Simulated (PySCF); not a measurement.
Run report: Br, atomic calculation

Br, configuration 1s2 2s2 2p6 3s2 3p6 3d10 4s1 4p5 5s1, multiplicity 4. Computed at this level: unrestricted B97-3, aug-cc-pV5Z-PP with ECP10, scalar-relativistic core potential (PySCF).

### Key numbers

```
                                                quantity                      value
                                                 outcome                  converged
total energy (valence electrons, under a core potential)        −416.079495 hartree
                                                    ⟨S²⟩                      3.756
                                                    ⟨L²⟩                       2.06
                                          SCF iterations                          8
                                                hardware  1 CPU thread, shared host
                                                CPU time    8.4 s (integrals apart)
```

### Notes

The driver held the occupations shell by shell, and empty s levels lie below the filled 4p. This is not the ground configuration of the species.

### Input
```python
from pyscf import gto, scf, dft, mp, cc
mol = gto.M(atom="Br 0 0 0", charge=0, spin=3, symmetry="D2h",
            basis="aug-cc-pV5Z-PP",
            ecp="aug-cc-pV5Z-PP")
mf = dft.UKS(mol, xc="HYB_GGA_XC_B97_3")
mf.irrep_nelec = {'Ag': (5, 3), 'B1g': (1, 1), 'B2g': (1, 1), 'B3g': (1, 1), 'B1u': (2, 2), 'B2u': (2, 2), 'B3u': (2, 1)}
mf.kernel()
```

The script is an equivalent of what the driver set up; the driver started from orbitals of its own, so the log can be shorter than this script's would be, and it computed the properties (radii, ⟨L²⟩, response) afterwards. It held the occupations shell by shell, which the script's counts by irreducible representation don't always enforce.

### Output (extracts)
```
damping factor = 0
level_shift factor = 0
DIIS = <class 'pyscf.scf.diis.CDIIS'>
diis_start_cycle = 1
diis_space = 10
diis_damp = 0
SCF conv_tol = 1e-09
SCF conv_tol_grad = None
number electrons alpha = 14  beta = 11
XC functionals = HYB_GGA_XC_B97_3
    T. W. Keal and D. J. Tozer.,  J. Chem. Phys. 123, 121103 (2005)
cycle= 1 E= -416.079265740315  delta_E= -0.0121  |g|= 0.0157  |ddm|= 0.797
cycle= 2 E= -416.07945722017  delta_E= -0.000191  |g|= 0.00445  |ddm|= 0.132
cycle= 3 E= -416.079484511243  delta_E= -2.73e-05  |g|= 0.00345  |ddm|= 0.072
cycle= 4 E= -416.079491004956  delta_E= -6.49e-06  |g|= 0.000747  |ddm|= 0.0187
cycle= 5 E= -416.0794942512  delta_E= -3.25e-06  |g|= 0.000295  |ddm|= 0.0192
cycle= 6 E= -416.079495163249  delta_E= -9.12e-07  |g|= 6.6e-05  |ddm|= 0.0126
cycle= 7 E= -416.079495198783  delta_E= -3.55e-08  |g|= 6e-06  |ddm|= 0.00228
cycle= 8 E= -416.079495198893  delta_E= -1.1e-10  |g|= 1.96e-06  |ddm|= 0.000183
converged SCF energy = -416.079495198893  <S^2> = 3.7558126  2S+1 = 4.0029053
```

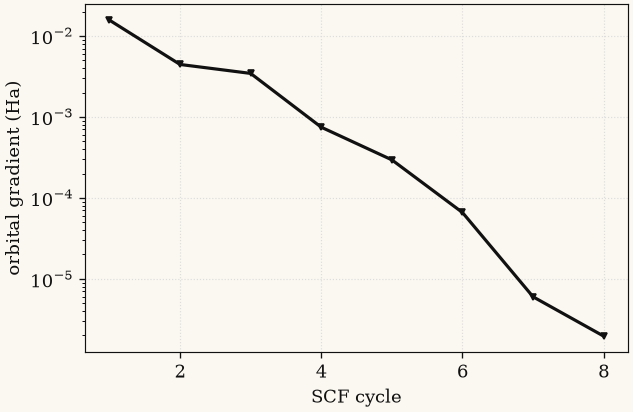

Fig. 1: Convergence: orbital gradient against the SCF cycle. The residual falls at every step. It goes from 0.016 to 2.0×10⁻⁶ in 8 steps.

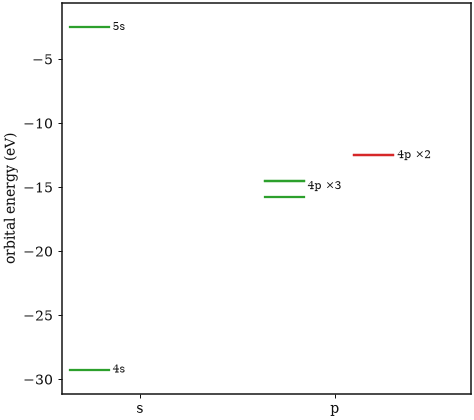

Fig. 2: Orbital energies of the mean field, from the top down to −29.3 eV, by angular momentum, α spin at the left of each column and β at the right; ×n counts the orbitals under one label. Empty levels that the record names by l alone aren't drawn. The highest filled orbital is 5s α at −2.51 eV, the lowest empty one s β at −23.0 eV.

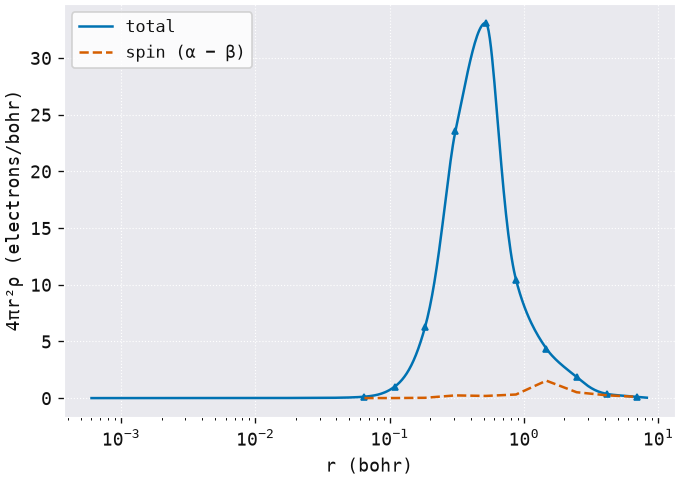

Fig. 3: Spherically averaged radial density 4πr²ρ of the mean field (valence electrons alone, under a core potential) and its spin part; markers are the stored points, which are sparse, and the line is a monotone interpolation between them. The largest stored value is 33.1 electrons/bohr at r = 0.52 bohr. Root-mean-square radii of the shells: 3s 0.594, 3p 0.613, 3d 0.643, 4s 1.73, 4p 2.13, 5s 5.30 bohr.
